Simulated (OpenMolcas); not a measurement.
**CH2N (SMILES C=[N]): a chain of runs**

Wanted: a single-point energy (UHF/STO-3G), then the energy (CASSCF(5,5)/STO-3G), then a single-point energy (CASPT2(5,5)/STO-3G), then the energy (SC-NEVPT2(5,5)/STO-3G), then a single-point energy (MRCI(5,5)/STO-3G) of CH2N. 

The calculation is run with OpenMolcas 26.06.

1 further run of the same task is left out (it didn't finish).

### 1 The system as given

CH2N: 4 atoms, total charge 0, spin state doublet. As SMILES, `C=[N]`. The C1–N2 distance was set to 2.474 Å, away from the relaxed value. At this shape a bond of the SMILES string is far longer than usual.

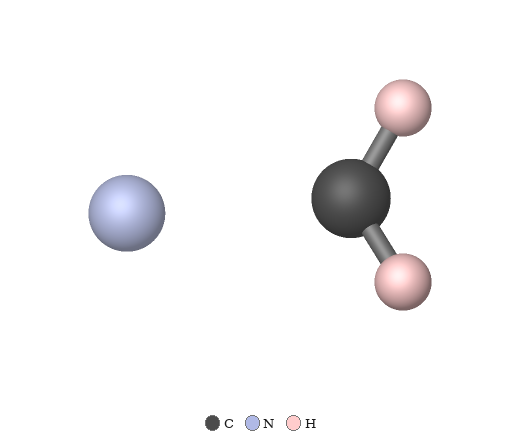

Viewed from a chosen angle; carbon dark grey, nitrogen light blue, hydrogen pink.

### 2 A single-point energy at UHF/STO-3G (run 1)

File step1.inp:

```
* CH2N Hartree-Fock
>>> EXPORT MOLCAS_PRINT=2
&GATEWAY
BasLib = $CurrDir
Coord
4
angstrom
C       -0.754538      -0.610388      -0.802698
N        0.727340       0.588370       0.773760
H       -1.611898      -0.111578      -1.275048
H       -0.583708      -1.664538      -1.060688
Basis = STO-3G
Group = NoSym
&SEWARD
&SCF
UHF
Spin = 2
Scramble = 0.25
PrOrbitals = 1 1
```

The basis set STO-3G is read from a file made from the Basis Set Exchange's data (not shown).

Run with:

```console
export MOLCAS_MEM=1860
pymolcas step1.inp > step1.log
```

The log of the run:

```text
--- Start Module: gateway ---
[...]
--- Stop Module: gateway /rc=_RC_ALL_IS_WELL_ ---
--- Start Module: seward ---
[...]
      Basis functions           12
--- Stop Module: seward /rc=_RC_ALL_IS_WELL_ ---
--- Start Module: scf ---
[...]
       Convergence after  17 Iterations
[...]
::    Total SCF energy                                -92.1562876409
[...]
      Total spin, S                                     1.2167619819
[...]
      Total electronic charge=   15.000000
      Total            charge=   -0.000000
[...]
      Dipole Moment (debye):
      Origin of the operator (angstrom)=   -0.0386   -0.0313   -0.0411
                   X= -1.3582E-01               Y= -1.0987E-01               Z= -1.4449E-01           Total=  2.2670E-01
      Quadrupole Moment (debye*angstrom):
[...]
--- Stop Module: scf /rc=_RC_ALL_IS_WELL_ ---
[...]
```

It took 1.8 s on 1 thread of Arm Neoverse V2, shared host; peak memory 0.37 GiB.

### 3 The energy at CASSCF(5,5)/STO-3G (run 2)

File step2.input:

```
>>> EXPORT MOLCAS_PRINT=2

&GATEWAY
 BASLIB=$CurrDir
 COORD
 4
 angstrom
 C       -0.754538      -0.610388      -0.802698
 N        0.727340       0.588370       0.773760
 H       -1.611898      -0.111578      -1.275048
 H       -0.583708      -1.664538      -1.060688
 BASIS=STO-3G
 GROUP=NoSym

&SEWARD

&RASSCF
 FILEORB=$CurrDir/step1.UnaOrb
 SPIN=2
 NACTEL=5 0 0
 INACTIVE=5
 RAS2=5
 ORBLISTING=Nothing
 ORBAPPEAR=Compact
```

The basis set STO-3G is read from a file made from the Basis Set Exchange's data (not shown).

Run with:

```console
export MOLCAS_MEM=1860
pymolcas step2.input > step2.log
```

The log of the run:

```text
--- Start Module: gateway ---
[...]
--- Stop Module: gateway /rc=_RC_ALL_IS_WELL_ ---
--- Start Module: seward ---
[...]
      Basis functions           12
--- Stop Module: seward /rc=_RC_ALL_IS_WELL_ ---
--- Start Module: rasscf ---
[...]
      Number of active orbitals                  5
[...]
      Spin quantum number                      0.5
[...]
      Active orbitals                            5
[...]
      Number of CSFs                            75
[...]
      Number of root(s) required                 1
[...]
      Convergence after  7 iterations
[...]
      printout of CI-coefficients larger than  0.05 for root  1
      energy=     -92.158185
      conf/sym  11111     Coeff  Weight
             1  22u00  -0.48160 0.23194
             6  2udu0  -0.31845 0.10141
             9  u2d0u   0.21884 0.04789
            16  2uud0  -0.18340 0.03364
            19  u2u0d   0.12946 0.01676
            30  20u20  -0.42716 0.18247
[...]
      Natural orbitals and occupation numbers for root  1
      sym 1:   1.350737   1.068820   1.000000   0.931138   0.649304
      ************************************************************************************************************************
      *                                                    Final results                                                     *
[...]
::    RASSCF root number  1 Total energy:    -92.15818543
[...]
      Total electronic charge=   15.000000
      Total            charge=   -0.000000
[...]
      Dipole Moment (debye):
      Origin of the operator (angstrom)=   -0.0386   -0.0313   -0.0411
                   X= -1.6234E-01               Y= -1.3132E-01               Z= -1.7270E-01           Total=  2.7097E-01
      Quadrupole Moment (debye*angstrom):
[...]
--- Stop Module: rasscf /rc=_RC_ALL_IS_WELL_ ---
[...]
```

Run time: 1.6 s. Hardware: 1 thread of Arm Neoverse V2, shared host; peak memory 0.37 GiB.

### 4 The energy at CASPT2(5,5)/STO-3G (run 3)

File step3.inp:

```
&GATEWAY
  BasLib=$CurrDir
  Coord
  4
  angstrom
  C       -0.754538      -0.610388      -0.802698
  N        0.727340       0.588370       0.773760
  H       -1.611898      -0.111578      -1.275048
  H       -0.583708      -1.664538      -1.060688
  Basis=STO-3G
  Group=NoSym

&SEWARD

&RASSCF
  FileOrb=$CurrDir/step2.RasOrb
  Spin=2
  Nactel=5 0 0
  Inactive=5
  Ras2=5
  OrbListing=Nothing
  OrbAppear=Compact

&CASPT2
  Imaginary=0.1
  Frozen=2
```

The basis set STO-3G is read from a file made from the Basis Set Exchange's data (not shown).

Run with:

```console
export MOLCAS_MEM=1860
pymolcas step3.inp > step3.log
```

The log of the run:

```text
--- Start Module: gateway ---
[...]
--- Stop Module: gateway /rc=_RC_ALL_IS_WELL_ ---
[...]
      Basis functions           12
[...]
--- Start Module: rasscf ---
[...]
      Number of active orbitals                  5
[...]
      Spin quantum number                      0.5
[...]
      Active orbitals                            5
[...]
      Number of CSFs                            75
[...]
      Number of root(s) required                 1
[...]
      Convergence after  4 iterations
[...]
      printout of CI-coefficients larger than  0.05 for root  1
      energy=     -92.158185
      conf/sym  11111     Coeff  Weight
             1  22u00  -0.48160 0.23194
             6  2udu0  -0.31845 0.10141
             9  u2d0u   0.21884 0.04789
            16  2uud0  -0.18340 0.03364
            19  u2u0d   0.12946 0.01676
            30  20u20  -0.42716 0.18247
[...]
      Natural orbitals and occupation numbers for root  1
      sym 1:   1.350738   1.068820   1.000000   0.931138   0.649304
      ************************************************************************************************************************
      *                                                    Final results                                                     *
[...]
::    RASSCF root number  1 Total energy:    -92.15818543
[...]
      Total electronic charge=   15.000000
      Total            charge=   -0.000000
[...]
      Dipole Moment (debye):
      Origin of the operator (angstrom)=   -0.0386   -0.0313   -0.0411
                   X= -1.6234E-01               Y= -1.3133E-01               Z= -1.7271E-01           Total=  2.7098E-01
      Quadrupole Moment (debye*angstrom):
[...]
      E2 (Variational):          -0.0285448588
      Total energy:             -92.1867302871
[...]
      Reference weight:           0.98783
[...]
::    CASPT2 Root  1     Total energy:    -92.18673029
[...]
```

It took 1.7 s on 1 thread of Arm Neoverse V2, shared host; peak memory 0.37 GiB.

### 5 A single-point energy at SC-NEVPT2(5,5)/STO-3G (run 4)

File step4.inp:

```
&GATEWAY
BasLib=$CurrDir
Coord
4
angstrom
C       -0.754538      -0.610388      -0.802698
N        0.727340       0.588370       0.773760
H       -1.611898      -0.111578      -1.275048
H       -0.583708      -1.664538      -1.060688
Basis=STO-3G
Group=NoSym
&SEWARD
&RASSCF
FileOrb=$CurrDir/step2.RasOrb
Spin=2
Nactel=5 0 0
Inactive=5
Ras2=5
OrbListing=Nothing
OrbAppear=Compact
&CASPT2
SC-NEVPT2
Frozen=2
```

The basis set STO-3G is read from a file made from the Basis Set Exchange's data (not shown).

Run with:

```console
export MOLCAS_MEM=1860
pymolcas step4.inp > step4.log
```

The log of the run:

```text
--- Start Module: gateway ---
[...]
      Basis functions           12
[...]
--- Start Module: rasscf ---
[...]
      Number of active orbitals                  5
[...]
      Spin quantum number                      0.5
[...]
      Active orbitals                            5
[...]
      Number of CSFs                            75
[...]
      Number of root(s) required                 1
[...]
      Convergence after  4 iterations
[...]
      printout of CI-coefficients larger than  0.05 for root  1
      energy=     -92.158185
      conf/sym  11111     Coeff  Weight
             1  22u00  -0.48160 0.23194
             6  2udu0  -0.31845 0.10141
             9  u2d0u   0.21884 0.04789
            16  2uud0  -0.18340 0.03364
            19  u2u0d   0.12946 0.01676
            30  20u20  -0.42716 0.18247
[...]
      Natural orbitals and occupation numbers for root  1
      sym 1:   1.350738   1.068820   1.000000   0.931138   0.649304
      ************************************************************************************************************************
      *                                                    Final results                                                     *
[...]
::    RASSCF root number  1 Total energy:    -92.15818543
[...]
      Total electronic charge=   15.000000
      Total            charge=   -0.000000
[...]
      Dipole Moment (debye):
      Origin of the operator (angstrom)=   -0.0386   -0.0313   -0.0411
                   X= -1.6234E-01               Y= -1.3133E-01               Z= -1.7271E-01           Total=  2.7098E-01
      Quadrupole Moment (debye*angstrom):
[...]
      E2 (Variational):          -0.0281118497
[...]
      E2 (Variational):          -0.0280332487
      Total energy:             -92.1862186771
[...]
      Reference weight:           0.98823
[...]
::    SC-NEVPT2 Root  1     Total energy:    -92.18621868
[...]
```

Run time: 1.7 s. Hardware: 1 thread of Arm Neoverse V2, shared host; peak memory 0.37 GiB.

### 6 A single-point energy at MRCI(5,5)/STO-3G (run 5)

File step5.input:

```
>>> EXPORT MOLCAS_PRINT=2
&GATEWAY
BasLib
$CurrDir
Coord
4
angstrom
C       -0.754538      -0.610388      -0.802698
N        0.727340       0.588370       0.773760
H       -1.611898      -0.111578      -1.275048
H       -0.583708      -1.664538      -1.060688
Basis
STO-3G
Group
NoSym
&SEWARD
&RASSCF
FileOrb
$CurrDir/step2.RasOrb
Spin
2
Nactel
5 0 0
Inactive
5
Ras2
5
OrbListing
Nothing
OrbAppear
Compact
&MOTRA
LumOrb
Frozen
2
&GUGA
Electrons
11
Spin
2
Inactive
3
Active
5
CIAll
1
&MRCI
SDCI
```

The basis set STO-3G is read from a file made from the Basis Set Exchange's data (not shown).

Run with:

```console
export MOLCAS_MEM=1860
pymolcas step5.input > step5.log
```

The log of the run:

```text
--- Start Module: gateway ---
[...]
      Basis functions           12
[...]
      Number of active orbitals                  5
[...]
      Spin quantum number                      0.5
[...]
      Active orbitals                            5
[...]
      Number of CSFs                            75
[...]
      Number of root(s) required                 1
[...]
      Convergence after  4 iterations
[...]
      printout of CI-coefficients larger than  0.05 for root  1
      energy=     -92.158185
      conf/sym  11111     Coeff  Weight
             1  22u00  -0.48160 0.23194
             6  2udu0  -0.31845 0.10141
             9  u2d0u   0.21884 0.04789
            16  2uud0  -0.18340 0.03364
            19  u2u0d   0.12946 0.01676
            30  20u20  -0.42716 0.18247
[...]
      Natural orbitals and occupation numbers for root  1
      sym 1:   1.350738   1.068820   1.000000   0.931138   0.649304
      ************************************************************************************************************************
      *                                                    Final results                                                     *
[...]
::    RASSCF root number  1 Total energy:    -92.15818543
[...]
      Dipole Moment (debye):
      Origin of the operator (angstrom)=   -0.0386   -0.0313   -0.0411
                   X= -1.6234E-01               Y= -1.3133E-01               Z= -1.7271E-01           Total=  2.7098E-01
      Quadrupole Moment (debye*angstrom):
[...]
       (But an ACPF correction will be computed)
       USE THE DEFAULT ACPF G-VALUE GFAC=  0.18181818181818182
[...]
                      CI ENERGY:   -92.20154558
[...]
                ACPF CORRECTION:    -0.00107750
[...]
     ACPF CORRECTION:     -0.00107750
[...]
  CI State   1     Total energy:    -92.20154558     QDav:     -0.00132426     QACPF:     -0.00107750
[...]
```

Wall time 3.3 s (1 thread of Arm Neoverse V2, shared host); peak memory 0.37 GiB.

### 7 What came out

| quantity | value |
| --- | --- |
| run 1, UHF/STO-3G: total energy | -92.15629 Eh |
| run 1, UHF/STO-3G: dipole moment | 0.23 D |
| run 1, UHF/STO-3G: HOMO energy (highest over α and β) | -9.96 eV |
| run 1, UHF/STO-3G: LUMO energy (lowest over α and β) | 8.43 eV |
| run 1, UHF/STO-3G: ⟨S²⟩ | 2.697 |
| run 2, CASSCF(5,5)/STO-3G: total energy | -92.15819 Eh |
| run 2, CASSCF(5,5)/STO-3G: dipole moment (CASSCF density) | 0.27 D |
| run 3, CASPT2(5,5)/STO-3G: total energy | -92.18673 Eh |
| run 3, CASPT2(5,5)/STO-3G: dipole moment (CASSCF density) | 0.27 D |
| run 4, SC-NEVPT2(5,5)/STO-3G: total energy | -92.18622 Eh |
| run 4, SC-NEVPT2(5,5)/STO-3G: dipole moment (CASSCF density) | 0.27 D |
| run 5, MRCI(5,5)/STO-3G: total energy | -92.20155 Eh |
| run 5, MRCI(5,5)/STO-3G: dipole moment (CASSCF density) | 0.27 D |

In words: ⟨S²⟩ (run 1, UHF/STO-3G) is 2.70 where a pure doublet has 0.75: the reference is spin-contaminated. Mulliken charges (run 5, MRCI(5,5)/STO-3G) of the CASSCF density run from -0.09 on C1 to +0.04 on H3; they depend strongly on the basis.
